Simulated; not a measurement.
# NbB2/AlN/Cd: conductance for both polarities, part 3 of 7

Aim: does the conductance of NbB2/AlN/Cd change when the barrier's polarity is reversed? The lower electrode is NbB2 AlB2(0001), the upper one Cd hcp(0001); the barrier is AlN wurtzite(0001) (whole bilayers). In the first transport cell, after relaxation, the nearest pair of electrode and barrier is Nb–N at 2.61 Å, at a slant, at the lower face and Cd–Al at 3.12 Å, at a slant, at the upper one. All share a net of side 3.12 Å, which strains the lower electrode by +0.3 %, the upper one by +3.0 % and the barrier by -0.3 %, against typed lattice constants near PBE's. The first steps treat the bulk electrodes alone.

PBE DFT, plane waves, PAW files (the session's first sound run).

So far: The structure; Layer spacing of the electrode, 3 atoms, electrode NbB2 AlB2(0001); The strained electrode, 2 atoms, electrode Cd hcp(0001).

### Step 4. Relaxing the interfaces, box 41.1 Å, polarity N face on the lower electrode

System of this step: NbB2/AlN/Cd. The cell holds 18 atoms: 4 B, 2 Nb, 4 N, 4 Al and 4 Cd. Its edges and angles: a = 3.120 Å, b = 3.120 Å, c = 41.079 Å, α = 90.0°, β = 90.0°, γ = 120.0°. Vacuum lies along c.

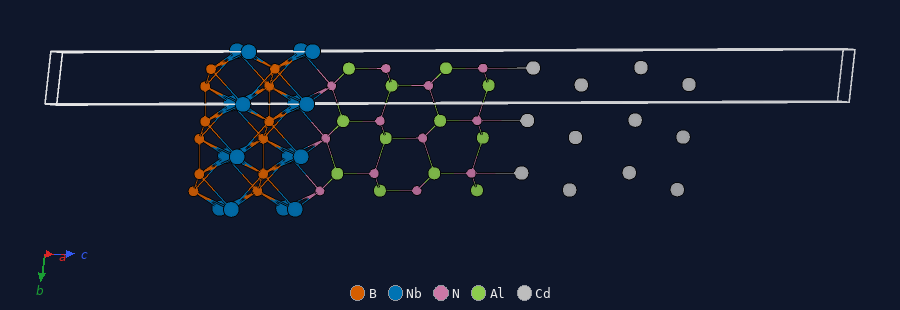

The cell of this step (boron orange, niobium blue, nitrogen pink, aluminium green, cadmium light grey). 1×3×1 cells are drawn. Some periodic images of atoms are drawn too.

The starting distances are typed guesses, too rough for a quantity that is exponential in distance. A short slab in vacuum serves: only the barrier and the layers next to it are taken over, and later cells can add or drop layers in the barrier's middle. The dipole correction removes the field that unlike faces would set up across the vacuum.

File input.yaml:

```yaml
crystal:
  lattice:
    - [3.12, 0.0, 0.0]
    - [-1.56, 2.7019992598, 0.0]
    - [0.0, 0.0, 41.0787502066]
  atoms:
    - { symbol: B, position: [0.33333333, 0.66666667, 0.1947478918] }
    - { symbol: B, position: [0.66666667, 0.33333333, 0.1947478918] }
    - { symbol: Nb, position: [0.0, 0.0, 0.2350671239] }
    - { symbol: B, position: [0.33333333, 0.66666667, 0.2753863561] }
    - { symbol: B, position: [0.66666667, 0.33333333, 0.2753863561] }
    - { symbol: Nb, position: [0.0, 0.0, 0.3157055882] }
    - { symbol: "N", position: [0.33333333, 0.66666667, 0.3543128535] }
    - { symbol: Al, position: [0.66666667, 0.33333333, 0.3687652106] }
    - { symbol: "N", position: [0.66666667, 0.33333333, 0.4155516548] }
    - { symbol: Al, position: [0.33333333, 0.66666667, 0.4300040118] }
    - { symbol: "N", position: [0.33333333, 0.66666667, 0.476790456] }
    - { symbol: Al, position: [0.66666667, 0.33333333, 0.4912428131] }
    - { symbol: "N", position: [0.66666667, 0.33333333, 0.5380292572] }
    - { symbol: Al, position: [0.33333333, 0.66666667, 0.5524816143] }
    - { symbol: Cd, position: [0.66666667, 0.33333333, 0.6014428959] }
    - { symbol: Cd, position: [0.33333333, 0.66666667, 0.6693793] }
    - { symbol: Cd, position: [0.66666667, 0.33333333, 0.7373157041] }
    - { symbol: Cd, position: [0.33333333, 0.66666667, 0.8052521082] }
kpoints:
  mp_grid: { grid: [8, 8, 1] }
scf:
  occupations: { method: fermi_dirac, width: 0.1 }
  max_iter: 150
hamiltonian:
  xc: pbe
efield:
  axis: 3
  dipole_correction: true
relax:
  f_tol: 0.04
  max_steps: 90
output:
  forces: true
```

Started as:

```bash
> dft run input.yaml --threads 4 --pin off --max-ram 10240MiB --backend cpu --events-out ev --progress --plain --runs-dir out
```

Numbers of over 12 decimals in the logs are rounded to 6 here.

Log:

```text
[...]
Crystal: 18 atoms, lattice volume = 346.304 Å³
Basis set: ecut = 420 eV, 6713 PW (Γ), exchange–correlation on 48×48×576 points (8 copies of the dense FFT grid, shifted against one another)
Bands: 93, of which v1, the nominal top of the filled ones, is band 75 counted from 1 (74 counted from 0)
Symmetry: 6 space group operations
[...]
k-points: 10 of 64 (time reversal used)
[...]
SCF iter   1: F=—  HF=-46442.656886 eV  |F-HF|=—  |Δ(HF+E_count)|=         —  Δρ=4.28e-3  dr2=2.34e0  ethr=1.77e-3  p=0.079 e·Å  D=4.13e-2 V/Å  ΔV_dip=-1.69 eV  dr2_dipole=1.15e0  V_vac-E_F(+/−)=3.92/5.62 eV  ⟨swp⟩=11.5  Hψ=4839  notcnv=0  defer=20
efield: sawtooth ramp at fractional position 0.9500 (placed from the atoms, in the widest stretch of the axis that holds none; the zero of the levels goes with the place), width 0.1000; the density the first Hamiltonian is built on has a dipole p = 0.079 e·Å; the dipole correction subtracts the counter field D = 4.13e-2 V/Å, which shifts the + side's vacuum level by -1.69 eV against the − side's; the planar-averaged density in the ramp window peaks in size at 2.5e-5 e/Å³
[...]
SCF iter   2: F=—  HF=-46442.594849 eV  |F-HF|=—  |Δ(HF+E_count)|=   6.20e-2  Δρ=2.39e-3  dr2=2.16e-1  ethr=1.56e-3  p=0.115 e·Å  D=6.02e-2 V/Å  ΔV_dip=-2.47 eV  dr2_dipole=8.58e-2  V_vac-E_F(+/−)=3.94/6.41 eV  ⟨swp⟩=2.0  Hψ=1127  notcnv=0  defer=30
[...]
SCF iter   6: F=-46442.586872 eV  HF=-46442.586881 eV  |F-HF|=9.42e-6  |Δ(HF+E_count)|=   2.37e-5  Δρ=4.05e-5  dr2=1.13e-5  ethr=2.67e-8  p=0.107 e·Å  D=5.58e-2 V/Å  ΔV_dip=-2.29 eV  dr2_dipole=3.97e-7  V_vac-E_F(+/−)=3.93/6.22 eV  ⟨swp⟩=3.4  Hψ=3869  notcnv=0
SCF 1 converged in 6 iterations: F = -46442.586872 eV  dr2 = 1.13e-5
[...]
relax step   1: F+E_penalty+E_count = -46442.58687155 eV  Δ(F+E_penalty+E_count) = +0.000e0 eV  max|allowed force component| = 2.704e0 eV/Å  Δτ_max = 0.0000 Å  (6 SCF iters, dr2 threshold 4.00e-5 eV, accepted)
[...]
SCF iter   1: F=—  HF=-46443.340295 eV  |F-HF|=—  |Δ(HF+E_count)|=         —  Δρ=6.00e-3  dr2=9.59e-1  ethr=6.38e-4  p=0.107 e·Å  D=5.58e-2 V/Å  ΔV_dip=-2.29 eV  dr2_dipole=6.28e-1  V_vac-E_F(+/−)=3.99/6.28 eV  ⟨swp⟩=1.2  Hψ=3510  notcnv=0  defer=29
efield: sawtooth ramp at fractional position 0.9500 (handed on by an earlier solve), width 0.1000; the density the first Hamiltonian is built on has a dipole p = 0.107 e·Å; the dipole correction subtracts the counter field D = 5.58e-2 V/Å, which shifts the + side's vacuum level by -2.29 eV against the − side's; the planar-averaged density in the ramp window peaks in size at 5.8e-6 e/Å³
[...]
SCF iter   2: F=—  HF=-46443.315459 eV  |F-HF|=—  |Δ(HF+E_count)|=   2.48e-2  Δρ=3.59e-3  dr2=1.68e-1  ethr=6.38e-4  p=0.105 e·Å  D=5.46e-2 V/Å  ΔV_dip=-2.24 eV  dr2_dipole=7.17e-3  V_vac-E_F(+/−)=3.91/6.16 eV  ⟨swp⟩=2.7  Hψ=1455  notcnv=0  defer=29
[...]
SCF iter   6: F=-46443.288677 eV  HF=-46443.288681 eV  |F-HF|=4.56e-6  |Δ(HF+E_count)|=   4.09e-6  Δρ=4.00e-5  dr2=8.21e-6  ethr=4.24e-8  p=0.107 e·Å  D=5.61e-2 V/Å  ΔV_dip=-2.31 eV  dr2_dipole=1.72e-6  V_vac-E_F(+/−)=3.92/6.22 eV  ⟨swp⟩=4.0  Hψ=2704  notcnv=0
SCF 2 converged in 6 iterations: F = -46443.288677 eV  dr2 = 8.21e-6
relax step   2: F+E_penalty+E_count = -46443.28867666 eV  Δ(F+E_penalty+E_count) = -7.018e-1 eV  max|allowed force component| = 1.142e0 eV/Å  Δτ_max = 0.1949 Å  (6 SCF iters, dr2 threshold 1.00e-4 eV, accepted)
[...]
SCF iter   6: F=-46443.502495 eV  HF=-46443.502507 eV  |F-HF|=1.15e-5  |Δ(HF+E_count)|=   9.48e-6  Δρ=4.47e-5  dr2=1.16e-5  ethr=5.44e-8  p=0.108 e·Å  D=5.63e-2 V/Å  ΔV_dip=-2.31 eV  dr2_dipole=2.35e-6  V_vac-E_F(+/−)=3.92/6.23 eV  ⟨swp⟩=5.0  Hψ=3206  notcnv=0
SCF 3 converged in 6 iterations: F = -46443.502495 eV  dr2 = 1.16e-5
relax step   3: F+E_penalty+E_count = -46443.50249548 eV  Δ(F+E_penalty+E_count) = -2.138e-1 eV  max|allowed force component| = 2.506e-1 eV/Å  Δτ_max = 0.1947 Å  (6 SCF iters, dr2 threshold 8.16e-5 eV, accepted)
[...]
relax step   4: F+E_penalty+E_count = -46443.56729670 eV  Δ(F+E_penalty+E_count) = -6.480e-2 eV  max|allowed force component| = 1.537e-1 eV/Å  Δτ_max = 0.2000 Å  (7 SCF iters, dr2 threshold 3.92e-6 eV, accepted)
[...]
relax step   5: F+E_penalty+E_count = -46443.57615553 eV  Δ(F+E_penalty+E_count) = -8.859e-3 eV  max|allowed force component| = 6.135e-2 eV/Å  Δτ_max = 0.0677 Å  (8 SCF iters, accepted)
[...]
relax step   6: F+E_penalty+E_count = -46443.57632827 eV  Δ(F+E_penalty+E_count) = -1.727e-4 eV  max|allowed force component| = 7.712e-2 eV/Å  Δτ_max = 0.0117 Å  (6 SCF iters, accepted)
SCF iter   1: F=—  HF=-46443.576558 eV  |F-HF|=—  |Δ(HF+E_count)|=         —  Δρ=2.16e-4  dr2=1.71e-3  ethr=6.52e-6  p=0.107 e·Å  D=5.62e-2 V/Å  ΔV_dip=-2.31 eV  dr2_dipole=1.42e-4  V_vac-E_F(+/−)=3.92/6.23 eV  ⟨swp⟩=2.0  Hψ=1653  notcnv=0  defer=32
[...]
SCF iter   6: F=-46443.576568 eV  HF=-46443.576568 eV  |F-HF|=1.50e-8  |Δ(HF+E_count)|=   6.00e-8  Δρ=1.95e-6  dr2=1.64e-8  ethr=6.67e-11  p=0.107 e·Å  D=5.62e-2 V/Å  ΔV_dip=-2.31 eV  dr2_dipole=5.24e-9  V_vac-E_F(+/−)=3.92/6.22 eV  ⟨swp⟩=5.0  Hψ=3146  notcnv=0
SCF 7 converged in 6 iterations: F = -46443.576568 eV  dr2 = 1.64e-8
relax step   7: F+E_penalty+E_count = -46443.57656800 eV  Δ(F+E_penalty+E_count) = -2.397e-4 eV  max|allowed force component| = 4.551e-3 eV/Å  Δτ_max = 0.0035 Å  (6 SCF iters, accepted)
SCF converged after 6 iterations
Free energy (F): -46443.576568 eV
[...]
Internal energy: -46443.469293 eV  (E = F + TS)
E sigma→0 (E₀):  -46443.522930 eV
Entropy (-TS):   -0.107275 eV (-5.960 meV/atom)
Fermi energy:    7.257891 eV
Dipole field:    D = 0.056082 V/Å  (p = 0.107329 e·Å, saw-weighted, corrected)
Work function:   Φ+ = 3.9186 eV   Φ− = 6.2225 eV
Levels:          The Fermi level and band energies are counted from a zero that moves with the ramp; work functions are not
[...]
--- Forces (eV/Å), atoms counted from 1 ---
  atom   1  B      0.00000000    -0.00000000    -0.00081797
  atom   2  B      0.00000000     0.00000000     0.00253229
  atom   3  Nb     0.00000000    -0.00000000    -0.00057026
  atom   4  B      0.00000000    -0.00000000    -0.00150093
  atom   5  B      0.00000000     0.00000000    -0.00069016
  atom   6  Nb     0.00000000    -0.00000000     0.00040569
  atom   7  N      0.00000000    -0.00000000    -0.00260000
  atom   8  Al     0.00000000     0.00000000    -0.00025015
  atom   9  N      0.00000000     0.00000000     0.00064914
  atom  10  Al     0.00000000    -0.00000000     0.00330709
  atom  11  N      0.00000000     0.00000000     0.00309956
  atom  12  Al    -0.00000000     0.00000000    -0.00106705
  atom  13  N      0.00000000     0.00000000     0.00186738
  atom  14  Al     0.00000000    -0.00000000    -0.00455217
  atom  15  Cd     0.00000000    -0.00000000     0.00007218
  atom  16  Cd    -0.00000000     0.00000000     0.00000540
  atom  17  Cd     0.00000000    -0.00000000    -0.00043817
  atom  18  Cd     0.00000000     0.00000000     0.00053131
  max |Σ_I F_I| component: 1.68e-5 eV/Å
--- Relaxed structure (7 steps of the walk, 7 accepted, 0 SCFs on fresh bases) ---
  F+E_penalty+E_count = -46443.57656800 eV   max|allowed force component| = 4.551e-3 eV/Å
  atoms:
    - { symbol: B, position: [0.333333, 0.666667, 0.190232] }
    - { symbol: B, position: [0.666667, 0.333333, 0.190428] }
    - { symbol: Nb, position: [-4.679183361660526e-18, 0, 0.230265] }
    - { symbol: B, position: [0.333333, 0.666667, 0.270487] }
    - { symbol: B, position: [0.666667, 0.333333, 0.269878] }
    - { symbol: Nb, position: [-8.218241822958606e-18, 0, 0.307272] }
    - { symbol: N, position: [0.333333, 0.666667, 0.353304] }
    - { symbol: Al, position: [0.666667, 0.333333, 0.368798] }
    - { symbol: N, position: [0.666667, 0.333333, 0.415117] }
    - { symbol: Al, position: [0.333333, 0.666667, 0.430039] }
    - { symbol: N, position: [0.333333, 0.666667, 0.476376] }
    - { symbol: Al, position: [0.666667, 0.333333, 0.491369] }
    - { symbol: N, position: [0.666667, 0.333333, 0.537850] }
    - { symbol: Al, position: [0.333333, 0.666667, 0.553954] }
    - { symbol: Cd, position: [0.666667, 0.333333, 0.616102] }
    - { symbol: Cd, position: [0.333333, 0.666667, 0.679130] }
    - { symbol: Cd, position: [0.666667, 0.333333, 0.742446] }
    - { symbol: Cd, position: [0.333333, 0.666667, 0.808561] }
```

It took 45 s on 4 threads of Arm Neoverse V2, shared host; peak memory 1 GiB; 2.9 min of CPU time.

Step by step:

| step | energy less that of the first step (eV) | largest force component (eV/Å) |
| --- | --- | --- |
| 1 | 0.0000 | 2.7036 |
| 2 | -0.7018 | 1.1423 |
| 3 | -0.9156 | 0.2506 |
| 4 | -0.9804 | 0.1537 |
| 5 | -0.9893 | 0.0614 |
| 6 | -0.9895 | 0.0771 |
| 7 | -0.9897 | 0.0046 |

Forces are held to the 6 operations that the run works with; a distortion that breaks them can't arise in this run.

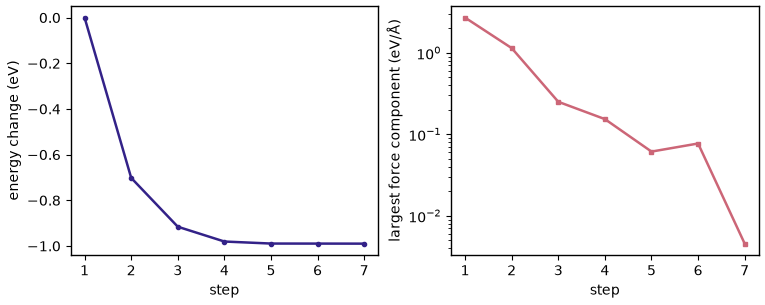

Energy and largest force along the relaxation.

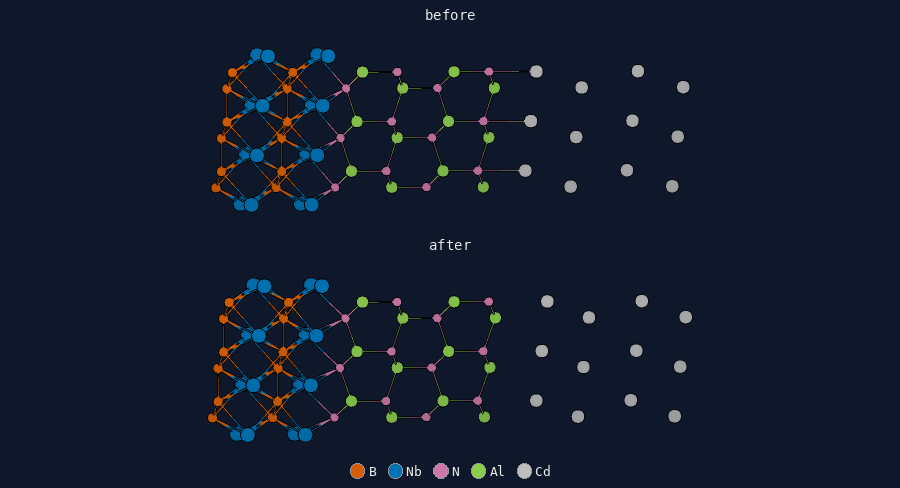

The structure before and after the relaxation, drawn at the same scale.

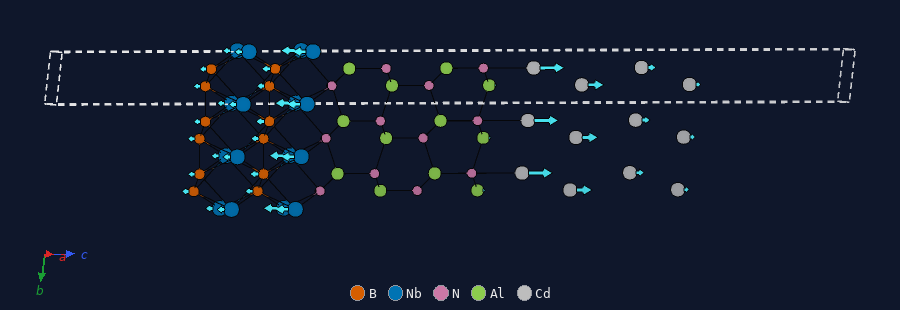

Displacements in the relaxation, exaggerated; the longest in the cell stands for 0.60 Å. 1×3×1 cells are drawn. Some periodic images of atoms are drawn too.

The atoms that moved most (Å):

| atom | dx | dy | dz | length |
| --- | --- | --- | --- | --- |
| Cd15 | 0.000 | 0.000 | 0.602 | 0.602 |
| Cd16 | 0.000 | 0.000 | 0.401 | 0.401 |
| Nb6 | 0.000 | 0.000 | -0.346 | 0.346 |
| B5 | 0.000 | 0.000 | -0.226 | 0.226 |
| Cd17 | 0.000 | 0.000 | 0.211 | 0.211 |
| B4 | 0.000 | 0.000 | -0.201 | 0.201 |
| Nb3 | 0.000 | 0.000 | -0.197 | 0.197 |
| B1 | 0.000 | 0.000 | -0.186 | 0.186 |

This step gave:

```yaml
free_energy: -46443.5766 eV
fermi_energy: 7.258 eV
work_function_upper_face: 3.919 eV
work_function_lower_face: 6.223 eV
dipole_moment: 0.1073 e·Å
dipole_field: 0.05608 V/Å
```

The largest force component on a free atom ends at 0.0046 eV/Å. The work functions of the outer faces are 6.22 and 3.92 eV.

[end of part 3 of 7]

[Logs are printed without paths, hosts, clocks, repeated set-up lines and the standing remarks that a program may print on its own settings, such as how far it seeks lower states.]

[Hosts, paths, dates, database ids (printed as entryN), source tags and the programs' standing remarks are cut or masked in the printed files.]
